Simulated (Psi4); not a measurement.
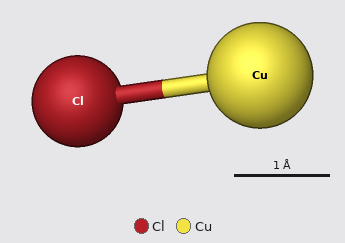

The input geometry (ball-and-stick view, seen at a tilt). Sticks mark near contacts. Bond lengths as drawn: Cl–Cu 2.08 Å.

CuCl: energy and gradient calculation

The run: energy and gradient calculation of CuCl. Method and program: HF/aug-cc-pVDZ, RHF (Psi4 1.11).

The geometry comes from this level: PBE0-D4/def2-TZVP.

Input file (calc.py):
```python
import psi4

psi4.set_memory(1600000000)
psi4.set_num_threads(1)
psi4.core.set_output_file('output.dat', False)

molecule = psi4.geometry("""
0 1
Cl     0.898300    -0.345200     0.446400
Cu    -0.868800     0.285000    -0.442400
symmetry c1
""")

psi4.set_options({
    'basis': 'aug-cc-pVDZ',
    'reference': 'rhf',
    'scf_type': 'df',
    'guess': 'core',
})

e_tot = psi4.gradient("scf")
print('gradient / Eh bohr^-1')
print(e_tot.np.round(6))
```

Run on 1 thread of Intel Xeon (Sapphire Rapids), 16 GiB of memory available, shared host.

Launched with:
```bash
python calc.py
```

Output:
```
gradient() will perform analytic gradient computation.

   => Loading Basis Set <=

    Name: AUG-CC-PVDZ
    Role: ORBITAL
    Keyword: BASIS

         ---------------------------------------------------------
                                   SCF
                              RHF Reference
                        1 Threads,   1525 MiB Core
         ---------------------------------------------------------

  ==> Geometry <==

    Molecular point group: c1
    Full point group: C_inf_v

    Geometry (in Angstrom), charge = 0, multiplicity = 1:

       Center              X                  Y                   Z               Mass
    ------------   -----------------  -----------------  -----------------  -----------------
         CL          -0.000000000000     0.000000000000     1.334460353147    34.968852682000
         CU           0.000000000000    -0.000000000000    -0.741535766791    62.929597720000

  Running in c1 symmetry.

  Rotational constants: A = ************  B =      0.17401  C =      0.17401 [cm^-1]
  Rotational constants: A = ************  B =   5216.79298  C =   5216.79298 [MHz]
  Nuclear repulsion =  125.667077291083629

  Charge       = 0
  Multiplicity = 1
  Electrons    = 46
  Nalpha       = 23
  Nbeta        = 23

  ==> Algorithm <==

  SCF Algorithm Type is DF.
  DIIS enabled.
  MOM disabled.
  Fractional occupation disabled.
  Guess Type is CORE.
  Energy threshold   = 1.00e-08
  Density threshold  = 1.00e-08
  Integral threshold = 1.00e-12

  ==> Primary Basis <==

  Basis Set: AUG-CC-PVDZ
    Blend: AUG-CC-PVDZ
    Number of shells: 30
    Number of basis functions: 86
    Number of Cartesian functions: 98
    Spherical Harmonics?: true
    Max angular momentum: 3

   => Loading Basis Set <=

    Name: (AUG-CC-PVDZ AUX)
    Role: JKFIT
    Keyword: DF_BASIS_SCF

  ==> Integral Setup <==

  DFHelper Memory: AOs need 0.025 GiB; user supplied 1.118 GiB.
  SCF_SUBTYPE=INCORE selected. In-core MEM_DF algorithm will be used.
  Using in-core AOs.

  ==> MemDFJK: Density-Fitted J/K Matrices <==

    J tasked:                   Yes
    K tasked:                   Yes
    wK tasked:                   No
    Memory [MiB]:              1144
    Algorithm:                 Core
    Schwarz Cutoff:           1E-12
    Mask sparsity (%):       0.0000
    Fitting Condition:        1E-10

   => Auxiliary Basis Set <=

  Basis Set: (AUG-CC-PVDZ AUX)
    Blend: AUG-CC-PVDZ-JKFIT + DEF2-UNIVERSAL-JKFIT
    Number of shells: 98
    Number of basis functions: 392
    Number of Cartesian functions: 527
    Spherical Harmonics?: true
    Max angular momentum: 6

  Minimum eigenvalue in the overlap matrix is 9.3848564073E-04.
  Reciprocal condition number of the overlap matrix is 1.9882856224E-04.
    Using symmetric orthogonalization.

  ==> Pre-Iterations <==

  SCF Guess: Core (One-Electron) Hamiltonian.

   -------------------------------------------------------
    Irrep   Nso     Nmo     Nalpha   Nbeta   Ndocc  Nsocc
   -------------------------------------------------------
     A         86      86      23      23      23       0
   -------------------------------------------------------
    Total      86      86      23      23      23       0
   -------------------------------------------------------

  ==> Iterations <==

                           Total Energy        Delta E     RMS |[F,P]|

   @DF-RHF iter   1: -1980.28081859486110   -1.98028e+03   1.19884e-01 ADIIS
   @DF-RHF iter   2: -1898.83599275083725    8.14448e+01   9.96765e-02 DIIS/ADIIS
   @DF-RHF iter   3: -2089.20120533635054   -1.90365e+02   3.02884e-02 DIIS/ADIIS
   @DF-RHF iter   4: -2045.21471181477864    4.39865e+01   8.51869e-02 DIIS/ADIIS
   @DF-RHF iter   5: -2096.91541681593617   -5.17007e+01   3.13263e-02 DIIS/ADIIS
   @DF-RHF iter   6: -2098.47136438816960   -1.55595e+00   4.62677e-03 DIIS/ADIIS
   @DF-RHF iter   7: -2098.48207778897449   -1.07134e-02   5.08454e-03 DIIS/ADIIS
   @DF-RHF iter   8: -2098.51865397387792   -3.65762e-02   2.17422e-03 DIIS/ADIIS
   @DF-RHF iter   9: -2098.53091422687476   -1.22603e-02   5.93755e-04 DIIS/ADIIS
   @DF-RHF iter  10: -2098.53155736483086   -6.43138e-04   6.15292e-05 DIIS
   @DF-RHF iter  11: -2098.53159677846952   -3.94136e-05   2.93438e-05 DIIS
   @DF-RHF iter  12: -2098.53160329392904   -6.51546e-06   6.72353e-06 DIIS
   @DF-RHF iter  13: -2098.53160417639947   -8.82470e-07   2.76422e-06 DIIS
   @DF-RHF iter  14: -2098.53160438835448   -2.11955e-07   1.22944e-06 DIIS
   @DF-RHF iter  15: -2098.53160441531372   -2.69592e-08   3.44191e-07 DIIS
   @DF-RHF iter  16: -2098.53160441704767   -1.73395e-09   7.15927e-08 DIIS
   @DF-RHF iter  17: -2098.53160441710770   -6.00267e-11   2.24103e-08 DIIS
   @DF-RHF iter  18: -2098.53160441711134   -3.63798e-12   3.21573e-09 DIIS
  Energy and wave function converged.

  ==> Post-Iterations <==

    Orbital Energies [Eh]
    ---------------------

    Doubly Occupied:

       1A   -328.843428     2A   -104.752574     3A    -40.869566
       4A    -35.669722     5A    -35.669722     6A    -35.667076
       7A    -10.479013     8A     -7.945855     9A     -7.944223
      10A     -7.944223    11A     -5.060827    12A     -3.376965
      13A     -3.373104    14A     -3.373104    15A     -1.000348
      16A     -0.550595    17A     -0.550595    18A     -0.549458
      19A     -0.540313    20A     -0.540313    21A     -0.409950
      22A     -0.389724    23A     -0.389724

    Virtual:

      24A     -0.018013    25A      0.027651    26A      0.027651
      27A      0.038442    28A      0.046658    29A      0.100416
      30A      0.100416    31A      0.136854    32A      0.173927
      33A      0.188935    34A      0.188935    35A      0.190232
      36A      0.190232    37A      0.240917    38A      0.248762
      39A      0.248762    40A      0.261737    41A      0.352153
      42A      0.352153    43A      0.374220    44A      0.507589
      45A      0.548283    46A      0.548283    47A      0.625949
      48A      0.625949    49A      0.694031    50A      0.736021
      51A      0.736021    52A      0.841503    53A      0.841503
      54A      0.939055    55A      1.030179    56A      1.030179
      57A      1.219151    58A      1.436672    59A      1.479361
      60A      1.479361    61A      1.509825    62A      1.509825
      63A      1.534135    64A      1.669196    65A      1.669196
      66A      1.696997    67A      1.696997    68A      1.735406
      69A      1.735406    70A      1.823709    71A      1.896497
      72A      1.896497    73A      1.939463    74A      2.502679
      75A      3.418145    76A      3.418145    77A      3.485536
      78A      3.485536    79A      3.563083    80A      6.282229
      81A      6.282229    82A      6.298287    83A      6.298287
      84A      6.407452    85A      6.407452    86A      6.634825

    Final Occupation by Irrep:
              A
    DOCC [    23 ]
    NA   [    23 ]
    NB   [    23 ]

  @DF-RHF Final Energy: -2098.53160441711134

   => Energetics <=

    Nuclear Repulsion Energy =            125.6670772910836291
    One-Electron Energy =               -3176.6165178997180192
    Two-Electron Energy =                 952.4178361915230653
    Total Energy =                      -2098.5316044171113390

Computation Completed

Properties will be evaluated at   0.000000,   0.000000,   0.000000 [a0]

Properties computed using the SCF density matrix

 Multipole Moments:

 ------------------------------------------------------------------------------------
     Multipole            Electronic (a.u.)      Nuclear  (a.u.)        Total (a.u.)
 ------------------------------------------------------------------------------------

 L = 1.  Multiply by 2.5417464519 to convert [e a0] to [Debye]
 Dipole X            :          0.0000000           -0.0000000            0.0000000
 Dipole Y            :          0.0000000            0.0000000            0.0000000
 Dipole Z            :         -4.7676619            2.2323122           -2.5353496
 Magnitude           :                                                    2.5353496

 ------------------------------------------------------------------------------------

	total time  =          5 seconds =       0.08 minutes

         ------------------------------------------------------------
                                   SCF GRAD
         ------------------------------------------------------------

  ==> Geometry <==

    Molecular point group: c1
    Full point group: C_inf_v

    Geometry (in Angstrom), charge = 0, multiplicity = 1:

       Center              X                  Y                   Z               Mass
    ------------   -----------------  -----------------  -----------------  -----------------
         CL          -0.000000000000     0.000000000000     1.334460353147    34.968852682000
         CU           0.000000000000    -0.000000000000    -0.741535766791    62.929597720000

  Nuclear repulsion =  125.667077291083643

  ==> Basis Set <==

  Basis Set: AUG-CC-PVDZ
    Blend: AUG-CC-PVDZ
    Number of shells: 30
    Number of basis functions: 86
    Number of Cartesian functions: 98
    Spherical Harmonics?: true
    Max angular momentum: 3

  ==> DFJKGrad: Density-Fitted SCF Gradients <==

    Gradient:                    1
    J tasked:                  Yes
    K tasked:                  Yes
    wK tasked:                  No
    Integrals threads:           1
    Memory [MiB]:             1144
    Schwarz Cutoff:          1E-12
    Fitting Condition:       1E-10

   => Auxiliary Basis Set <=

  Basis Set: (AUG-CC-PVDZ AUX)
    Blend: AUG-CC-PVDZ-JKFIT + DEF2-UNIVERSAL-JKFIT
    Number of shells: 98
    Number of basis functions: 392
    Number of Cartesian functions: 527
    Spherical Harmonics?: true
    Max angular momentum: 6

  -Total Gradient:
     Atom            X                  Y                   Z
    ------   -----------------  -----------------  -----------------
       1       -0.000000000000    -0.000000000000    -0.028673572245
       2        0.000000000000     0.000000000000     0.028673572276

	total time  =          5 seconds =       0.08 minutes
```

Standard output:
```
gradient / Eh bohr^-1
[[-0.       -0.       -0.028674]
 [ 0.        0.        0.028674]]
```

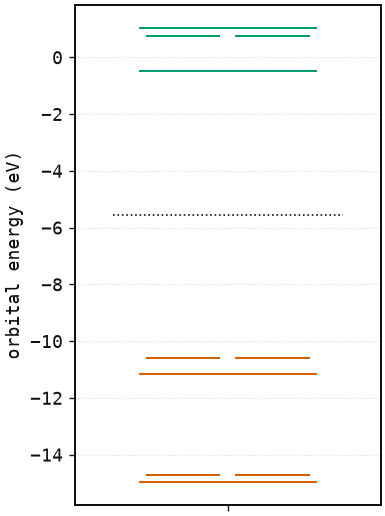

Orbital energies near the frontier; the dotted line parts filled from empty levels, and levels within 0.02 eV of each other stand side by side. Highest filled −10.60 eV, lowest empty −0.49 eV, 10.11 eV apart.

Summary:

```csv
quantity,value
outcome,converged
total energy,−2098.531604 hartree
basis functions,86
largest force,1.474 eV/Å
HOMO,−10.60 eV
LUMO,−0.49 eV
dipole moment,6.44 D
wall time,11 s
peak memory,0.66 GiB
```
